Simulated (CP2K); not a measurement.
# singlet [PH2]+: a chain of runs

Wanted: energy and gradient (singlet [PH2]+, HF/DZVP-MOLOPT-PBE0-GTH), then energy and gradient (doublet PH2, UHF/DZVP-MOLOPT-PBE0-GTH), then energy and forces (singlet [PH2]+, HF/DZVP-MOLOPT-PBE0-GTH), then energy and forces (doublet PH2, UHF/DZVP-MOLOPT-PBE0-GTH), then energy and gradient (singlet [PH2]+, HF/DZVP-MOLOPT-PBE0-GTH), then energy and gradient (doublet PH2, UHF/DZVP-MOLOPT-PBE0-GTH), then energy and forces (singlet [PH2]+, HF/DZVP-MOLOPT-PBE0-GTH) of H2P. The setting varied is the admm basis. 

Program for the calculation: CP2K 2026.2.

## (1) The system as given

[PH2]+: 3 atoms, total charge +1, spin state singlet. SMILES of the parent species: `[PH2]`. The coordinates come from a PBE0-D4/def2-TZVP relaxation. That shape belongs to the parent species and isn't relaxed for this state.

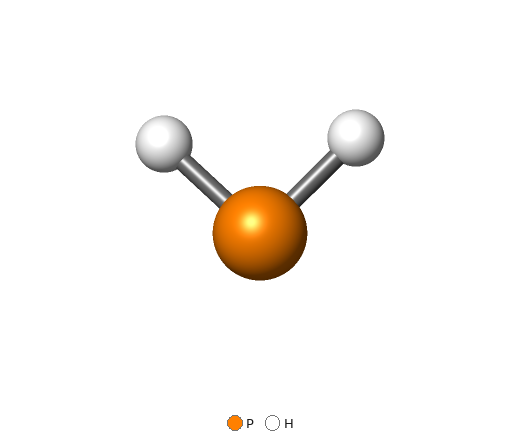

The structure, seen from a chosen angle (phosphorus orange, hydrogen white).

## (2) Energy and forces at HF/DZVP-MOLOPT-PBE0-GTH (core potential, admm exchange PBEX, admm type ADMM2) (run 1)

Input file molecule.inp:

```
&global
  project_name molecule
  run_type ENERGY_FORCE
  print_level MEDIUM
&end global

&force_eval
  method QS
  &dft
    basis_set_file_name BASIS_MOLOPT_UZH
    basis_set_file_name BASIS_ADMM_UZH
    potential_file_name POTENTIAL_UZH
    charge 1
    &qs
      method GPW
      eps_default 1.0E-10
    &end qs
    &mgrid
      cutoff 400
      rel_cutoff 50
      ngrids 4
    &end mgrid
    &poisson
      periodic NONE
      poisson_solver WAVELET
    &end poisson
    &scf
      scf_guess ATOMIC
      eps_scf 1.0E-06
      max_scf 30
      &ot
        minimizer CG
        preconditioner FULL_SINGLE_INVERSE
      &end ot
      &outer_scf
        eps_scf 1.0E-06
        max_scf 5
      &end outer_scf
    &end scf
    &xc
      &xc_functional NONE
      &end xc_functional
      &hf
        fraction 1
        &screening
          eps_schwarz 1.0E-09
        &end screening
        &memory
          max_memory 1750
        &end memory
      &end hf
    &end xc
    &auxiliary_density_matrix_method
      admm_type ADMM2
      exch_correction_func PBEX
    &end auxiliary_density_matrix_method
    &print
      &moments
        periodic F
        reference COM
        max_moment 1
      &end moments
      &mo_cubes
        nlumo 1
        nhomo -1
        write_cube F
      &end mo_cubes
      &hirshfeld OFF
      &end hirshfeld
    &end print
  &end dft
  &subsys
    &cell
      abc 8.8 8.8 8.8
      periodic NONE
    &end cell
    &coord
      P      0.525730    -0.309370     0.258210
      H      0.114640     1.051490     0.176750
      H     -0.640370    -0.742120    -0.434970
    &end coord
    &topology
      &center_coordinates
      &end center_coordinates
    &end topology
    &kind P
      basis_set ORB DZVP-MOLOPT-PBE0-GTH-q5
      basis_set AUX_FIT admm-dz-q5
      potential GTH-PBE0-q5
    &end kind
    &kind H
      basis_set ORB DZVP-MOLOPT-PBE0-GTH-q1
      basis_set AUX_FIT admm-dz-q1
      potential GTH-PBE0-q1
    &end kind
  &end subsys
  &print
    &forces ON
    &end forces
  &end print
&end force_eval
```

Started as:

```bash
$ OMP_NUM_THREADS=2 cp2k.psmp molecule.inp > molecule.out
```

What it wrote:

```text
CP2K| version string:                                       CP2K version 2026.2
[...]
 GLOBAL| Method name                                                        CP2K
[...]
 GLOBAL| Run type                                                   ENERGY_FORCE
[...]
 DFT| Spin restricted Kohn-Sham (RKS) calculation                            RKS
 DFT| Multiplicity                                                             1
[...]
 DFT| Charge                                                                   1
[...]
 QS| Method:                                                                 GPW
[...]
 QS| Density cutoff [a.u.]:                                                200.0
[...]
 QS| Relative density cutoff [a.u.]:                                        25.0
[...]
                             - Atoms:                                          3
[...]
                             - Spherical basis functions:                     23
[...]
 Number of electrons:                                                          6
[...]
     1 OT CG       0.80E-01    2.1     0.30500969        -6.5815287314 -6.58E+00
[...]
    28 OT CG       0.11E+00    1.4     0.00000076        -7.1620144281 -3.81E-12
  *** SCF run converged in    28 steps ***
[...]
  Overlap energy of the core charge distribution:               0.00000001561414
  Self energy of the core charge distribution:                -19.94356736489884
  Core Hamiltonian energy:                                      4.09034734392307
  Hartree energy:                                              10.51372076370496
  Exchange-correlation energy:                                 -0.00755310662333
  Hartree-Fock Exchange energy:                                -1.81496207983527
  Total energy:                                                -7.16201442811527
[...]
                     Mulliken Population Analysis
 #  Atom  Element  Kind  Atomic population                           Net charge
       1     P        1          4.105378                              0.894622
       2     H        2          0.947311                              0.052689
       3     H        2          0.947312                              0.052688
 # Total charge                              6.000000                  1.000000
[...]
  Dipole moment [Debye]
    X= -0.1242095E+01 Y=  0.7309128E+00 Z= -0.6100417E+00  Total=      1.5649874
[...]
 HOMO - LUMO gap [eV] :   11.095968
 ENERGY| Total FORCE_EVAL ( QS ) energy [hartree]             -7.162014428118194
 FORCES| Atomic forces [hartree/bohr]
 FORCES|   Atom     x               y               z               |f|
 FORCES|      1 -2.13118195E-02  1.25424060E-02 -1.04660514E-02   2.68522593E-02
 FORCES|      2  7.95678433E-03 -1.26763543E-02  3.04793520E-03   1.52738431E-02
 FORCES|      3  1.33492169E-02  1.37327000E-04  7.41698683E-03   1.52719398E-02
 FORCES| Sum    -5.81825683E-06  3.37875983E-06 -1.12935345E-06
 FORCES| Total atomic force                                       6.82228479E-06
[...]
```

Run time: 69 s. Hardware: 2 threads of Intel Xeon Platinum 8488C (Sapphire Rapids), shared host; peak memory 0.88 GiB.

## (3) Doublet neutral PH2: energy and forces at UHF/DZVP-MOLOPT-PBE0-GTH (core potential, admm exchange PBEX, admm type ADMM2) (run 2)

Input file run.inp:

```
&GLOBAL
  PROJECT run
  RUN_TYPE ENERGY_FORCE
  PRINT_LEVEL MEDIUM
&END GLOBAL

&FORCE_EVAL
  METHOD QS
  &DFT
    BASIS_SET_FILE_NAME BASIS_MOLOPT_UZH
    BASIS_SET_FILE_NAME BASIS_ADMM_UZH
    POTENTIAL_FILE_NAME POTENTIAL_UZH
    MULTIPLICITY 2
    UKS T
    ! Quickstep
    &QS
      METHOD GPW
      EPS_DEFAULT 1.0E-10
    &END QS
    &MGRID
      CUTOFF 400
      REL_CUTOFF 50
      NGRIDS 4
    &END MGRID
    ! no periodic images
    &POISSON
      PERIODIC NONE
      POISSON_SOLVER WAVELET
    &END POISSON
    ! SCF settings
    &SCF
      SCF_GUESS ATOMIC
      EPS_SCF 1.0E-06
      MAX_SCF 50
      &OT
        MINIMIZER DIIS
        PRECONDITIONER FULL_SINGLE_INVERSE
      &END OT
      &OUTER_SCF
        EPS_SCF 1.0E-06
        MAX_SCF 10
      &END OUTER_SCF
    &END SCF
    ! functional
    &XC
      &XC_FUNCTIONAL NONE
      &END XC_FUNCTIONAL
      ! exact exchange
      &HF
        FRACTION 1
        &SCREENING
          EPS_SCHWARZ 1.0E-09
        &END SCREENING
        &MEMORY
          MAX_MEMORY 1750
        &END MEMORY
      &END HF
    &END XC
    &AUXILIARY_DENSITY_MATRIX_METHOD
      ADMM_TYPE ADMM2
      EXCH_CORRECTION_FUNC PBEX
    &END AUXILIARY_DENSITY_MATRIX_METHOD
    &PRINT
      &MOMENTS
        PERIODIC F
        REFERENCE COM
        MAX_MOMENT 1
      &END MOMENTS
      &MO_CUBES
        NLUMO 3
        NHOMO -1
        WRITE_CUBE F
      &END MO_CUBES
      &HIRSHFELD OFF
      &END HIRSHFELD
    &END PRINT
  &END DFT
  &SUBSYS
    ! box in angstrom
    &CELL
      ABC 8.8 8.8 8.8
      PERIODIC NONE
    &END CELL
    &COORD
      P      0.525730    -0.309370     0.258210
      H      0.114640     1.051490     0.176750
      H     -0.640370    -0.742120    -0.434970
    &END COORD
    &TOPOLOGY
      &CENTER_COORDINATES
      &END CENTER_COORDINATES
    &END TOPOLOGY
    &KIND P
      BASIS_SET ORB DZVP-MOLOPT-PBE0-GTH-q5
      BASIS_SET AUX_FIT admm-dzp-q5
      POTENTIAL GTH-PBE0-q5
    &END KIND
    &KIND H
      BASIS_SET ORB DZVP-MOLOPT-PBE0-GTH-q1
      BASIS_SET AUX_FIT admm-dzp-q1
      POTENTIAL GTH-PBE0-q1
    &END KIND
  &END SUBSYS
  &PRINT
    &FORCES ON
    &END FORCES
  &END PRINT
&END FORCE_EVAL
```

Started as:

```bash
$ OMP_NUM_THREADS=2 cp2k.psmp run.inp > run.out
```

What it wrote:

```text
CP2K| version string:                                       CP2K version 2026.2
[...]
 GLOBAL| Method name                                                        CP2K
[...]
 GLOBAL| Run type                                                   ENERGY_FORCE
[...]
 DFT| Spin unrestricted (spin-polarized) Kohn-Sham calculation               UKS
 DFT| Multiplicity                                                             2
[...]
 DFT| Charge                                                                   0
[...]
 QS| Method:                                                                 GPW
[...]
 QS| Density cutoff [a.u.]:                                                200.0
[...]
 QS| Relative density cutoff [a.u.]:                                        25.0
[...]
                             - Atoms:                                          3
[...]
                             - Spherical basis functions:                     23
[...]
 Number of electrons:                                                          4
[...]
     1 OT DIIS     0.80E-01    3.2     0.09827235        -7.1201471162 -7.12E+00
[...]
     4 OT DIIS     0.80E-01    2.4     0.00000075        -7.5309346589 -3.99E-10
  *** SCF run converged in     4 steps ***
[...]
  Overlap energy of the core charge distribution:               0.00000001561414
  Self energy of the core charge distribution:                -19.94356736489884
  Core Hamiltonian energy:                                      4.49764376444755
  Hartree energy:                                              10.05224040721519
  Exchange-correlation energy:                                  0.00218865940470
  Hartree-Fock Exchange energy:                                -2.13944014066184
  Total energy:                                                -7.53093465887911
[...]
                     Mulliken Population Analysis
 #  Atom  Element  Kind  Atomic population (alpha,beta) Net charge  Spin moment
       1     P        1         3.037051     1.950360     0.012589     1.086691
       2     H        2         0.481477     0.524818    -0.006296    -0.043341
       3     H        2         0.481472     0.524822    -0.006293    -0.043350
 # Total charge and spin        4.000000     3.000000     0.000000     1.000000
[...]
  Dipole moment [Debye]
    X= -0.8659065E+00 Y=  0.5095065E+00 Z= -0.4252750E+00  Total=      1.0909856
[...]
 HOMO - LUMO gap [eV] :   12.161321
 ENERGY| Total FORCE_EVAL ( QS ) energy [hartree]             -7.530934658955589
 FORCES| Atomic forces [hartree/bohr]
 FORCES|   Atom     x               y               z               |f|
 FORCES|      1 -1.78751299E-02  1.05203686E-02 -8.78047277E-03   2.25232130E-02
 FORCES|      2  6.04899083E-03 -1.21248324E-02  2.04966581E-03   1.37041228E-02
 FORCES|      3  1.18275127E-02  1.60425337E-03  6.73092754E-03   1.37028855E-02
 FORCES| Sum     1.37365743E-06 -2.10468572E-07  1.20584599E-07
 FORCES| Total atomic force                                       1.39490946E-06
[...]
```

It took 2.2 min on 2 threads of Intel Xeon Platinum 8488C (Sapphire Rapids), shared host; peak memory 1.1 GiB.

Run 3 isn't shown in full; the table further down has it.

## (4) Doublet neutral PH2: energy and gradient at UHF/DZVP-MOLOPT-PBE0-GTH (core potential, admm exchange PBEX, admm type ADMM2) (run 4)

Input file qs.inp:

```
&GLOBAL
    PROJECT qs
    RUN_TYPE ENERGY_FORCE
    PRINT_LEVEL MEDIUM
&END GLOBAL
&FORCE_EVAL
    METHOD QUICKSTEP
    &DFT
        BASIS_SET_FILE_NAME BASIS_MOLOPT_UZH
        BASIS_SET_FILE_NAME BASIS_ADMM_UZH
        POTENTIAL_FILE_NAME POTENTIAL_UZH
        CHARGE 0
        MULTIPLICITY 2
        SPIN_POLARIZED T
        ! Quickstep
        &QS
            METHOD GPW
            EPS_DEFAULT 1.0E-10
        &END QS
        ! real-space grids
        &MGRID
            CUTOFF 400
            REL_CUTOFF 50
            NGRIDS 4
        &END MGRID
        ! no periodic images
        &POISSON
            PERIODIC NONE
            POISSON_SOLVER WAVELET
        &END POISSON
        &SCF
            SCF_GUESS ATOMIC
            EPS_SCF 1.0E-06
            MAX_SCF 50
            &OT ON
                MINIMIZER DIIS
                PRECONDITIONER FULL_SINGLE_INVERSE
            &END OT
            &OUTER_SCF
                EPS_SCF 1.0E-06
                MAX_SCF 10
            &END OUTER_SCF
        &END SCF
        ! functional
        &XC
            &XC_FUNCTIONAL NONE
            &END XC_FUNCTIONAL
            &HF
                FRACTION 1
                &SCREENING
                    EPS_SCHWARZ 1.0E-09
                    SCREEN_ON_INITIAL_P F
                &END SCREENING
                &INTERACTION_POTENTIAL
                    POTENTIAL_TYPE COULOMB
                &END INTERACTION_POTENTIAL
                &MEMORY
                    MAX_MEMORY 1750
                &END MEMORY
            &END HF
        &END XC
        &AUXILIARY_DENSITY_MATRIX_METHOD
            ADMM_TYPE ADMM2
            EXCH_CORRECTION_FUNC PBEX
        &END AUXILIARY_DENSITY_MATRIX_METHOD
        ! extra output
        &PRINT
            &MOMENTS
                PERIODIC F
                REFERENCE COM
                MAX_MOMENT 1
            &END MOMENTS
            &MO_CUBES
                NLUMO 3
                NHOMO -1
                WRITE_CUBE F
            &END MO_CUBES
            &HIRSHFELD OFF
            &END HIRSHFELD
        &END PRINT
    &END DFT
    ! atoms, cell and kinds
    &SUBSYS
        &CELL
            ABC [angstrom] 8.8 8.8 8.8
            PERIODIC NONE
        &END CELL
        &COORD
            P      0.525730    -0.309370     0.258210
            H      0.114640     1.051490     0.176750
            H     -0.640370    -0.742120    -0.434970
        &END COORD
        &TOPOLOGY
            &CENTER_COORDINATES
            &END CENTER_COORDINATES
        &END TOPOLOGY
        &KIND P
            BASIS_SET ORB DZVP-MOLOPT-PBE0-GTH-q5
            BASIS_SET AUX_FIT admm-tzp-q5
            POTENTIAL GTH-PBE0-q5
        &END KIND
        &KIND H
            BASIS_SET ORB DZVP-MOLOPT-PBE0-GTH-q1
            BASIS_SET AUX_FIT admm-tzp-q1
            POTENTIAL GTH-PBE0-q1
        &END KIND
    &END SUBSYS
    ! extra output
    &PRINT
        &FORCES ON
        &END FORCES
    &END PRINT
&END FORCE_EVAL
```

Started as:

```bash
$ OMP_NUM_THREADS=2 cp2k.psmp -i qs.inp -o qs.out
```

What it wrote:

```text
CP2K| version string:                                       CP2K version 2026.2
[...]
 GLOBAL| Method name                                                        CP2K
[...]
 GLOBAL| Run type                                                   ENERGY_FORCE
[...]
 DFT| Spin unrestricted (spin-polarized) Kohn-Sham calculation               UKS
 DFT| Multiplicity                                                             2
[...]
 DFT| Charge                                                                   0
[...]
 QS| Method:                                                                 GPW
[...]
 QS| Density cutoff [a.u.]:                                                200.0
[...]
 QS| Relative density cutoff [a.u.]:                                        25.0
[...]
                             - Atoms:                                          3
[...]
                             - Spherical basis functions:                     23
[...]
 Number of electrons:                                                          4
[...]
     1 OT DIIS     0.80E-01    3.4     0.09696799        -7.1373603169 -7.14E+00
[...]
     4 OT DIIS     0.80E-01    2.4     0.00000058        -7.5424596687 -2.02E-10
  *** SCF run converged in     4 steps ***
[...]
  Overlap energy of the core charge distribution:               0.00000001561414
  Self energy of the core charge distribution:                -19.94356736489884
  Core Hamiltonian energy:                                      4.50423833724664
  Hartree energy:                                              10.05221330522080
  Exchange-correlation energy:                                 -0.00885690248813
  Hartree-Fock Exchange energy:                                -2.14648705938660
  Total energy:                                                -7.54245966869199
[...]
                     Mulliken Population Analysis
 #  Atom  Element  Kind  Atomic population (alpha,beta) Net charge  Spin moment
       1     P        1         2.994441     1.906046     0.099512     1.088395
       2     H        2         0.502781     0.546976    -0.049757    -0.044195
       3     H        2         0.502777     0.546978    -0.049755    -0.044200
 # Total charge and spin        4.000000     3.000000     0.000000     1.000000
[...]
  Dipole moment [Debye]
    X= -0.8170486E+00 Y=  0.4807583E+00 Z= -0.4012831E+00  Total=      1.0294295
[...]
 HOMO - LUMO gap [eV] :   12.201806
 ENERGY| Total FORCE_EVAL ( QS ) energy [hartree]             -7.542459668739742
 FORCES| Atomic forces [hartree/bohr]
 FORCES|   Atom     x               y               z               |f|
 FORCES|      1 -1.59709699E-02  9.40137976E-03 -7.84410948E-03   2.01243106E-02
 FORCES|      2  5.61605391E-03 -1.03322623E-02  2.00218932E-03   1.19291437E-02
 FORCES|      3  1.03563452E-02  9.31098196E-04  5.84258674E-03   1.19271392E-02
 FORCES| Sum     1.42919018E-06  2.15605206E-07  6.66583707E-07
 FORCES| Total atomic force                                       1.59166705E-06
[...]
```

Run time: 2.4 min. Hardware: 2 threads of Intel Xeon Platinum 8488C (Sapphire Rapids), shared host; peak memory 1.1 GiB.

Runs 5 to 6 aren't shown in full; the table further down has their settings and results.

(Part 1 of 2 ends here.)
